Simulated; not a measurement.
# A two-dimensional sheet of GaN of the honeycomb type: buckling against lattice constant, part 3 of 4

How does the energy of a two-dimensional sheet of GaN of the honeycomb type (2 atoms in the cell) change over two coordinates at once? A grid of runs gives the map.

DFT LDA, scalar-relativistic, plane waves, PAW. The steps go on from the part before.

**4. The relaxation**

File input.yaml:

```yaml
crystal:
  lattice:
    - [3.1539085161, 0.0, 0.0]
    - [-1.576954258, 2.7313648962, 0.0]
    - [0.0, 0.0, 28.0]
  atoms:
    - { symbol: Ga, position: [0.3333333333, 0.6666666667, 0.5000002836] }
    - { symbol: "N", position: [0.6666666667, 0.3333333333, 0.4999997164] }
  periodic: [true, true, false]
basis:
  ecutwfc: 420
kpoints:
  mp_grid: { grid: [12, 12, 1] }
hamiltonian:
  xc: lda
scf:
  occupations: { method: gaussian, width: 0.02 }
output:
  forces: true
  stress: true
  eigenvalues: true
relax:
  adjacent_minimum: "off"
  f_tol: 0.005
  max_steps: 80
  cell: { stress_2d_tol: 0.02 }
```

The run is started by

```console
$ dft run input.yaml --threads 4 --pin off --max-ram 12288MiB --backend cpu --events-out ev --progress --plain --runs-dir out
```

Output, shortened:

```text
Warning: the atoms were moved onto the symmetric positions of the space group found under crystal.symmetry.tolerance 1.0e-5 (fractional; no operation is sought that the atoms, as they stand in a round, miss by more than twice it, and no atom is moved by as much as it), and the run uses [...]
Warning: RAYON_NUM_THREADS=4 ignored (pool sized by the plan → 4); use --threads N
[...]
Pseudopotentials: kind: paw
Pseudopotential: Ga, paw, valence charge 13, recommended cutoff 420 eV (normal), Ga.paw
Pseudopotential: N, paw, valence charge 5, recommended cutoff 420 eV (normal), N.paw
[...]
  ° read free of the cell's end (the report's vacuum.weakly_bound_levels)
--- Relaxed structure (1 steps of the walk, 1 accepted, 1 SCFs on fresh bases) ---
  F+E_penalty+E_count = -4081.09398810 eV   max|allowed force component| = 2.220e-16 eV/Å   (the final SCF, on the basis selected at the relaxed cell)
  cell:  # Å, volume = 241.2053 Å³
    - [3.1539085161261644, -2.886763292589864e-11, 0.0]
    - [-1.5769542580380822, 2.731364896191775, 0.0]
    - [0.0, 0.0, 28.0]
  atoms:
    - { symbol: Ga, position: [0.33333333333333326, 0.6666666666666665, 0.5] }
    - { symbol: N, position: [0.6666666666666665, 0.3333333333333333, 0.5] }
```

Run time: 1.7 s. Hardware: 4 threads of AMD EPYC 9R45 (Zen 5), shared host; peak memory 0.54 GiB.

Step by step:

| step | energy from step 1 (eV/cell) | largest force component (eV/Å) | pressure (GPa) | volume (Å³) |
| --- | --- | --- | --- | --- |
| 1 | 0.0000 | 0.0000 | n/a | 241.21 |
| 2 | 0.0000 | 0.0000 | n/a | 241.21 |

Step 1 is the start. Step 2 repeats the geometry before it on a plane-wave basis chosen anew for that cell, so its energy need not be comparable with the rows above.

|  | before | after | change |
| --- | --- | --- | --- |
| a (Å) | 3.154 | 3.154 | 0.0 % |
| b (Å) | 3.154 | 3.154 | 0.0 % |
| shortest distance (Å) | 1.821 | 1.821 | 0.0 % |
| space group (0.01 Å) | P-6m2 | P-6m2 | same |

The run keeps the 12 symmetry operations of the start, so it could not have lowered the symmetry.

**5. The grid**

Atoms count from 1 in the order of the input.

The lattice constant and the buckling of a sheet are varied, nothing relaxed.

The axes are (1) lattice constant a of the sheet (both vectors scaled alike): 8 values from 2.917 to 3.343 Å; (2) buckling: height of Ga1 above N2: 8 values from 0.000 to 1.000 Å.

Nothing else is relaxed. Points are written as (first, second).

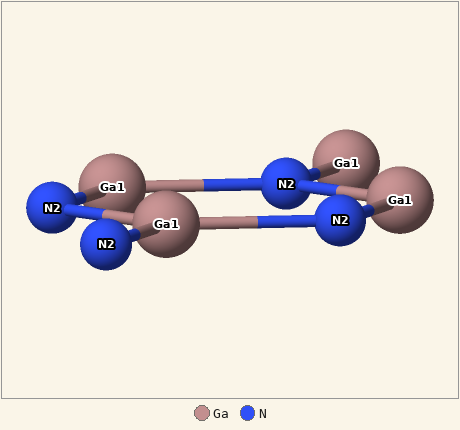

The geometry at (3.221 Å, 0.000 Å).

Below, 8 of the grid's runs; all are launched alike.

**6. Grid point (3.161 Å, 0.000 Å)**

The sheet is isolated along c: the input cuts the Coulomb interaction between periodic copies.

File input.yaml:

```yaml
crystal:
  lattice:
    - [3.161, 0.0, 0.0]
    - [-1.5805, 2.7375063014, 0.0]
    - [0.0, 0.0, 28.0]
  atoms:
    - { symbol: Ga, position: [0.3333333333, 0.6666666667, 0.5] }
    - { symbol: "N", position: [0.6666666667, 0.3333333333, 0.5] }
  periodic: [true, true, false]
basis:
  ecutwfc: 420
kpoints:
  mp_grid: { grid: [12, 12, 1] }
hamiltonian:
  xc: lda
scf:
  occupations: { method: gaussian, width: 0.02 }
output:
  forces: true
  stress: true
  eigenvalues: true
```

The run is started by

```console
$ dft run input.yaml --threads 4 --pin off --max-ram 12288MiB --backend cpu --events-out ev --progress --plain --runs-dir out
```

Output:

```text
Warning: RAYON_NUM_THREADS=4 ignored (pool sized by the plan → 4); use --threads N
Engine: dft, x86_64-unknown-linux-gnu
Pseudopotentials: kind: paw
Pseudopotential: Ga, paw, valence charge 13, recommended cutoff 420 eV (normal), Ga.paw
Pseudopotential: N, paw, valence charge 5, recommended cutoff 420 eV (normal), N.paw
Functional definition: SPW92
  exchange = slater_x
  correlation = pw_c
Crystal: 2 atoms, lattice volume = 242.291 Å³
Basis set: ecut = 420 eV, 4689 PW (Γ)
Bands: 13, of which v1, the nominal top of the filled ones, is band 9 counted from 1 (8 counted from 0)
Symmetry: 12 space group operations
Space group: P-6m2 (ITA 187), of the structure as read, at distance tolerance 6.2e-5 Å
k-points: 19 of 144 (time reversal used)
Non-local potential: Ga, projectors of the file, l = 0: 2, l = 1: 2, l = 2: 3, l = 3: 1
Non-local potential: N, projectors of the file, l = 0: 2, l = 1: 2, l = 2: 1
PAW form: soft (Blöchl's): semilocal exchange-correlation on the pseudo side does not see the compensation charge
PAW frozen core: Ga, regenerated for the run's functional, and the local potential with it (the file was generated under x = pbe(κ = 0.804, μ = 0.2195149727645171), c = pbe(β = 0.06672455060314922))
PAW frozen core: N, regenerated for the run's functional, and the local potential with it (the file was generated under x = pbe(κ = 0.804, μ = 0.2195149727645171), c = pbe(β = 0.06672455060314922))
PAW one-centre angular grid: Ga, 590 points (default); XC on 64 Gauss nodes
PAW one-centre angular grid: N, 110 points (default); XC on 64 Gauss nodes
Initial density: superposition of atomic densities (neutral atoms: chi_scale 0, normalization atom), corrected by the library's trained network
Initial wavefunctions: pseudopotential atomic-orbital guess
Functional: x = slater, c = lda
SCF iter   1: F=—  HF=-4081.109829 eV  |F-HF|=—  |Δ(HF+E_count)|=         —  Δρ=5.05e-3  dr2=6.68e-2  ethr=1.77e-3  ⟨swp⟩=8.6  Hψ=1865  notcnv=0
preconditioner: auto → none  [insulator: Δε(μ)=2.227 eV  Ē_g=16.156 eV  σ=0.020 eV  W_gap=1.00  n_scr=14 (ndim 8)  ℏωp=10.1 eV  f_vac=0.843  D(μ)=0.00/eV (n_scr^D=0)  ε∞_Penn≈1.4]
SCF iter   2: F=—  HF=-4081.100049 eV  |F-HF|=—  |Δ(HF+E_count)|=   9.78e-3  Δρ=3.42e-3  dr2=2.66e-2  ethr=3.71e-4  ⟨swp⟩=3.6  Hψ=706  notcnv=0
SCF iter   3: F=—  HF=-4081.093292 eV  |F-HF|=—  |Δ(HF+E_count)|=   6.76e-3  Δρ=6.98e-4  dr2=7.49e-4  ethr=1.48e-4  ⟨swp⟩=3.1  Hψ=462  notcnv=0
SCF iter   4: F=—  HF=-4081.093350 eV  |F-HF|=—  |Δ(HF+E_count)|=   5.84e-5  Δρ=2.01e-4  dr2=4.80e-5  ethr=4.16e-6  ⟨swp⟩=3.7  Hψ=619  notcnv=0
SCF iter   5: F=—  HF=-4081.093363 eV  |F-HF|=—  |Δ(HF+E_count)|=   1.33e-5  Δρ=3.28e-5  dr2=2.13e-6  ethr=2.67e-7  ⟨swp⟩=2.1  Hψ=498  notcnv=0
SCF iter   6: F=—  HF=-4081.093371 eV  |F-HF|=—  |Δ(HF+E_count)|=   7.55e-6  Δρ=1.91e-5  dr2=7.01e-7  ethr=1.18e-8  ⟨swp⟩=3.1  Hψ=640  notcnv=0
SCF iter   7: F=-4081.093371 eV  HF=-4081.093371 eV  |F-HF|=1.79e-8  |Δ(HF+E_count)|=   1.03e-8  Δρ=6.17e-6  dr2=7.09e-8  ethr=5.56e-10  ⟨swp⟩=8.4  Hψ=1642  notcnv=0
SCF 1 converged in 7 iterations: F = -4081.093371 eV  dr2 = 7.09e-8
SCF converged after 7 iterations
Free energy (F): -4081.093371 eV
Harris-Foulkes:  -4081.093371 eV  (|F-HF|=1.79e-8)
Internal energy: -4081.093371 eV  (E = F + TS)
E sigma→0 (E₀):  -4081.093371 eV
Fermi energy:    -4.423441 eV
--- Per-component energies (eV) ---
  E_band       = -276.312549
  E_kinetic    = 245.619846
  E_local      = -23938.264136  (includes V_loc(G=0)·N_el)
  E_nonlocal   = 476.287943
  E_hartree    = 11755.090828
  E_xc         = -126.880461
  E_vxc        = -132.849683  (∫ρ·V_xc dr)
  E_paw        = -2033.032357  (= ΣΔE_a)
  E_vpaw       = -437.280586  (= ΣTr[D̂ρ^β])
  E_aug_tail   = -0.000102  (compensation charges beyond the density's cutoff)
  E_ewald      = 9538.276544
  E_core_change = 1.808524  (= ΣΔE_core)
  E_smearing   = -0.000000  (= −TS)
  E_closure    = 0.000000  (closes the sum)
  Σ components = -4081.093371   (vs F -4081.093371, Δ=0.00e0)
--- Forces (eV/Å), atoms counted from 1 ---
  atom   1  Ga    -0.00000000    -0.00000000    -0.00000000
  atom   2  N      0.00000000     0.00000000     0.00000000
  max |Σ_I F_I| component: 3.70e-17 eV/Å
--- 2D stress c σ (N/m, compression-positive) ---
       -0.492081       0.000000       0.000000
       -0.000000      -0.492081      -0.000000
        0.000000       0.000000       0.000000
  P = ½ c Tr σ = -0.4921 N/m
--- Band table (eV; the first three rows and the last of 19) ---
  k-point 0: bands = ["-21.0412", "-19.1349", "-19.1349", "-18.8020", "-18.8020", "-18.0595", "-8.3995", "-5.8640", "-5.8640", "-3.2147", "-0.6089 (-0.6092°)", "-0.1226", "0.3443"]
  k-point 1: bands = ["-20.9840", "-19.1356", "-19.1128", "-18.8120", "-18.8034", "-18.0230", "-8.2827", "-6.4812", "-6.0178", "-2.7878", "-0.5208 (-0.5210°)", "0.0550", "0.4704"]
  k-point 2: bands = ["-20.8330", "-19.1298", "-19.0514", "-18.8387", "-18.8073", "-17.9060", "-7.9448", "-7.7442", "-6.4126", "-2.0300", "-0.3031 (-0.3031°)", "0.5344", "0.8430"]
  k-point 18: bands = ["-20.2744", "-19.0380", "-18.9220", "-18.8624", "-18.7901", "-16.3720", "-11.3388", "-10.1197", "-5.6323", "-0.5525", "1.9978", "3.2502", "3.8102"]
  ° read free of the cell's end (the report's vacuum.weakly_bound_levels)
```

Wall time 0.87 s (4 threads of AMD EPYC 9R45 (Zen 5), shared host); peak memory 0.49 GiB.

This gives gap on the mesh 2.42 eV; ionisation potential 5.63 eV; electron affinity 3.21 eV.

**7. The run at (3.221 Å, 0.000 Å)**

input.yaml: that of step 6 with these lines changed.

```diff
@@ -2,4 +2,4 @@
   lattice:
-    - [3.161, 0.0, 0.0]
-    - [-1.5805, 2.7375063014, 0.0]
+    - [3.221, 0.0, 0.0]
+    - [-1.6105, 2.7894678256, 0.0]
     - [0.0, 0.0, 28.0]
```

The run is started by

```console
$ dft run input.yaml --threads 4 --pin off --max-ram 12288MiB --backend cpu --events-out ev --progress --plain --runs-dir out
```

Output:

```text
[... 32 lines left out ...]
SCF 1 converged in 7 iterations: F = -4081.043716 eV  dr2 = 2.20e-8
SCF converged after 7 iterations
Free energy (F): -4081.043716 eV
Harris-Foulkes:  -4081.043716 eV  (|F-HF|=9.64e-10)
Internal energy: -4081.043716 eV  (E = F + TS)
E sigma→0 (E₀):  -4081.043716 eV
Fermi energy:    -4.611704 eV
--- Per-component energies (eV) ---
  E_band       = -277.284574
  E_kinetic    = 243.630098
  E_local      = -23146.971869  (includes V_loc(G=0)·N_el)
  E_nonlocal   = 476.161106
  E_hartree    = 11359.848771
  E_xc         = -126.065856
  E_vxc        = -131.818782  (∫ρ·V_xc dr)
  E_paw        = -2033.304158  (= ΣΔE_a)
  E_vpaw       = -437.975061  (= ΣTr[D̂ρ^β])
  E_aug_tail   = -0.000051  (compensation charges beyond the density's cutoff)
  E_ewald      = 9143.849718
  E_core_change = 1.808524  (= ΣΔE_core)
  E_smearing   = -0.000000  (= −TS)
  E_closure    = -0.000000  (closes the sum)
  Σ components = -4081.043716   (vs F -4081.043716, Δ=0.00e0)
--- Forces (eV/Å), atoms counted from 1 ---
  atom   1  Ga     0.00000000     0.00000000     0.00000000
  atom   2  N     -0.00000000     0.00000000     0.00000000
  max |Σ_I F_I| component: 7.40e-17 eV/Å
--- 2D stress c σ (N/m, compression-positive) ---
       -4.154149       0.000000       0.000000
        0.000000      -4.154149       0.000000
        0.000000       0.000000       0.000000
  P = ½ c Tr σ = -4.1541 N/m
--- Band table (eV; the first three rows and the last of 19) ---
  k-point 0: bands = ["-20.8443", "-19.2082", "-19.2082", "-18.9543", "-18.9543", "-18.1695", "-8.2425", "-6.0270", "-6.0270", "-3.5710", "-0.6469 (-0.6472°)", "-0.2100", "0.3310"]
  k-point 1: bands = ["-20.7947", "-19.2105", "-19.1894", "-18.9624", "-18.9555", "-18.1297", "-8.1330", "-6.6521", "-6.1681", "-3.1048", "-0.5694 (-0.5696°)", "-0.0408", "0.4509"]
  k-point 2: bands = ["-20.6650", "-19.2105", "-19.1373", "-18.9842", "-18.9587", "-18.0034", "-7.8893", "-7.8156", "-6.5317", "-2.3053", "-0.3858 (-0.3858°)", "0.4205", "0.8051"]
  k-point 18: bands = ["-20.1972", "-19.1640", "-19.0527", "-19.0048", "-18.9196", "-16.5449", "-11.3100", "-9.9675", "-5.6526", "-0.7409", "1.5373", "3.1011", "3.5031"]
  ° read free of the cell's end (the report's vacuum.weakly_bound_levels)
```

It took 0.8 s on 4 threads of AMD EPYC 9R45 (Zen 5), shared host; peak memory 0.5 GiB.

This gives gap on the mesh 2.08 eV; ionisation potential 5.65 eV; electron affinity 3.57 eV.

**8. Point (3.100 Å, 0.571 Å)**

File input.yaml:

```yaml
crystal:
  lattice:
    - [3.1, 0.0, 0.0]
    - [-1.55, 2.6846787517, 0.0]
    - [0.0, 0.0, 28.0]
  atoms:
    - { symbol: Ga, position: [0.3333333333, 0.6666666667, 0.5101964286] }
    - { symbol: "N", position: [0.6666666667, 0.3333333333, 0.4898035714] }
  periodic: [true, true, false]
basis:
  ecutwfc: 420
kpoints:
  mp_grid: { grid: [12, 12, 1] }
hamiltonian:
  xc: lda
scf:
  occupations: { method: gaussian, width: 0.02 }
output:
  forces: true
  stress: true
  eigenvalues: true
```

The run is started by

```console
$ dft run input.yaml --threads 4 --pin off --max-ram 12288MiB --backend cpu --events-out ev --progress --plain --runs-dir out
```

Output:

```text
[... 34 lines left out ...]
SCF 1 converged in 9 iterations: F = -4080.363603 eV  dr2 = 6.38e-9
SCF converged after 9 iterations
Free energy (F): -4080.363603 eV
Harris-Foulkes:  -4080.363603 eV  (|F-HF|=5.48e-9)
Internal energy: -4080.363603 eV  (E = F + TS)
E sigma→0 (E₀):  -4080.363603 eV
Fermi energy:    -4.854660 eV
--- Per-component energies (eV) ---
  E_band       = -277.352262
  E_kinetic    = 243.377427
  E_local      = -24560.259196  (includes V_loc(G=0)·N_el)
  E_nonlocal   = 476.196741
  E_hartree    = 12065.872371
  E_xc         = -126.504067
  E_vxc        = -132.319519  (∫ρ·V_xc dr)
  E_paw        = -2032.097062  (= ΣΔE_a)
  E_vpaw       = -436.093434  (= ΣTr[D̂ρ^β])
  E_aug_tail   = -0.000070  (compensation charges beyond the density's cutoff)
  E_ewald      = 9851.241729
  E_core_change = 1.808524  (= ΣΔE_core)
  E_smearing   = -0.000000  (= −TS)
  E_closure    = -0.000000  (closes the sum)
  Σ components = -4080.363603   (vs F -4080.363603, Δ=0.00e0)
--- Forces (eV/Å), atoms counted from 1 ---
  atom   1  Ga    -0.00000000    -0.00000000    -2.72519305
  atom   2  N      0.00000000     0.00000000     2.72532138
  max |Σ_I F_I| component: 1.28e-4 eV/Å
--- 2D stress c σ (N/m, compression-positive) ---
        0.417675       0.000000       0.000000
        0.000000       0.417675       0.000000
        0.000000       0.000000       0.000000
  P = ½ c Tr σ = 0.4177 N/m
--- Band table (eV; the first three rows and the last of 19) ---
  k-point 0: bands = ["-20.8184", "-19.2090", "-19.2090", "-18.9517", "-18.9517", "-18.5113", "-9.3050", "-5.5452", "-5.5452", "-4.1644", "-1.6404 (-1.6533°)", "-1.0048", "-0.0401"]
  k-point 1: bands = ["-20.7699", "-19.2120", "-19.1951", "-18.9603", "-18.9495", "-18.4591", "-9.2023", "-6.1049", "-5.6731", "-3.9620", "-1.4500 (-1.4694°)", "-0.8247", "0.1558"]
  k-point 2: bands = ["-20.6495", "-19.2092", "-19.1603", "-18.9815", "-18.9398", "-18.2961", "-8.9522", "-7.2150", "-6.0058", "-3.6327", "-0.9729 (-1.0017°)", "-0.3420", "0.6732"]
  k-point 18: bands = ["-20.3332", "-19.1363", "-19.0725", "-19.0196", "-18.8892", "-16.4495", "-11.0649", "-9.6441", "-6.1192", "-2.4753", "0.7852", "2.5430", "4.4300"]
  ° read free of the cell's end (the report's vacuum.weakly_bound_levels)
```

Wall time 0.85 s (4 threads of AMD EPYC 9R45 (Zen 5), shared host); peak memory 0.49 GiB.

From the log: gap on the mesh 1.38 eV; ionisation potential 4.04 eV (top face), 7.05 eV (bottom face); electron affinity 2.66 eV (top face), 5.67 eV (bottom face).

**9. Grid point (3.161 Å, 0.429 Å)**

File input.yaml:

```yaml
crystal:
  lattice:
    - [3.161, 0.0, 0.0]
    - [-1.5805, 2.7375063014, 0.0]
    - [0.0, 0.0, 28.0]
  atoms:
    - { symbol: Ga, position: [0.3333333333, 0.6666666667, 0.5076607143] }
    - { symbol: "N", position: [0.6666666667, 0.3333333333, 0.4923392857] }
  periodic: [true, true, false]
basis:
  ecutwfc: 420
kpoints:
  mp_grid: { grid: [12, 12, 1] }
hamiltonian:
  xc: lda
scf:
  occupations: { method: gaussian, width: 0.02 }
output:
  forces: true
  stress: true
  eigenvalues: true
```

The run is started by

```console
$ dft run input.yaml --threads 4 --pin off --max-ram 12288MiB --backend cpu --events-out ev --progress --plain --runs-dir out
```

Output, shortened:

```text
[...]
SCF converged after 7 iterations
Free energy (F): -4080.683672 eV
[...]
E sigma→0 (E₀):  -4080.683672 eV
Fermi energy:    -4.856325 eV
[...]
--- Forces (eV/Å), atoms counted from 1 ---
  atom   1  Ga    -0.00000000    -0.00000000    -2.01538029
  atom   2  N      0.00000000     0.00000000     2.01542456
[...]
--- 2D stress c σ (N/m, compression-positive) ---
       -1.986409       0.000000       0.000000
        0.000000      -1.986409       0.000000
        0.000000       0.000000       0.000000
  P = ½ c Tr σ = -1.9864 N/m
--- Band table (eV; the first three rows and the last of 19) ---
  k-point 0: bands = ["-20.8293", "-19.2317", "-19.2317", "-18.9795", "-18.9795", "-18.3957", "-8.8553", "-5.8105", "-5.8105", "-3.9023", "-1.4296 (-1.4345°)", "-0.7790", "0.1337"]
[...]
  ° read free of the cell's end (the report's vacuum.weakly_bound_levels)
```

It took 0.76 s on 4 threads of AMD EPYC 9R45 (Zen 5), shared host; peak memory 0.5 GiB.

From the log: gap on the mesh 1.91 eV; ionisation potential 4.64 eV (top face), 6.99 eV (bottom face); electron affinity 2.73 eV (top face), 5.08 eV (bottom face).

**10. The run at (3.161 Å, 1.000 Å)**

input.yaml: that of step 9 with these lines changed.

```diff
@@ -6,4 +6,4 @@
   atoms:
-    - { symbol: Ga, position: [0.3333333333, 0.6666666667, 0.5076607143] }
-    - { symbol: "N", position: [0.6666666667, 0.3333333333, 0.4923392857] }
+    - { symbol: Ga, position: [0.3333333333, 0.6666666667, 0.5178571429] }
+    - { symbol: "N", position: [0.6666666667, 0.3333333333, 0.4821428571] }
   periodic: [true, true, false]
```

The run is started by

```console
$ dft run input.yaml --threads 4 --pin off --max-ram 12288MiB --backend cpu --events-out ev --progress --plain --runs-dir out
```

Output, shortened:

```text
[...]
SCF converged after 11 iterations
Free energy (F): -4078.504554 eV
[...]
E sigma→0 (E₀):  -4078.504255 eV
Entropy (-TS):   -0.000599 eV (-0.300 meV/atom)
Fermi energy:    -5.111472 eV
[...]
--- Forces (eV/Å), atoms counted from 1 ---
  atom   1  Ga    -0.00000000    -0.00000000    -5.44939779
  atom   2  N      0.00000000     0.00000000     5.44924267
[...]
--- 2D stress c σ (N/m, compression-positive) ---
       -4.057825       0.000000       0.000000
        0.000000      -4.057825       0.000000
        0.000000       0.000000       0.000000
  P = ½ c Tr σ = -4.0578 N/m
--- Band table (eV; the first three rows and the last of 19) ---
  k-point 0: bands = ["-19.8050", "-19.4594", "-19.4594", "-19.3712", "-19.3712", "-18.8585", "-10.3938", "-5.2319", "-5.0439", "-5.0439", "-2.3571 (-2.3601°)", "-1.5560", "-0.6205"]
[...]
  ° read free of the cell's end (the report's vacuum.weakly_bound_levels)
```

Run time: 0.94 s. Hardware: 4 threads of AMD EPYC 9R45 (Zen 5), shared host; peak memory 0.51 GiB.

This gives work function 3.15 eV (top face), 7.08 eV (bottom face).

(Part 3 of 4 ends here.)
